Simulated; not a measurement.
# How the atoms sit in CsPbBr₃

CsPbBr₃, tetragonal, space group I4/mcm (No. 140), with a = 7.932 Å and c = 11.768 Å. The picture shows the structure after relaxing cell and atoms with LDA.

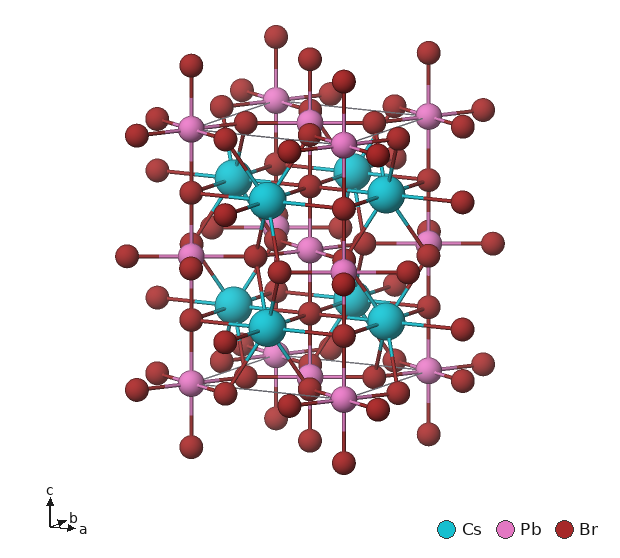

Atoms beyond the cell are drawn where they complete the neighbours of those inside.

## Questions

1. How many Br atoms surround each Cs, and how far away?
2. By how many Br atoms is Pb surrounded, and in which shape?

## Answers

1. Eight Br, four at 3.55 Å and four at 3.97 Å.
2. Six Br, at the corners of an octahedron, 2.92–2.94 Å away.

The structure was constructed for the calculation and doesn't come from an experiment.

Measured cost: 31 s on 4 threads of Intel Xeon Platinum 8488C (Sapphire Rapids), shared host (cell relaxation, LDA, CsPbBr3, 10 atoms, k-mesh 8×8×8, cutoff 420 eV).
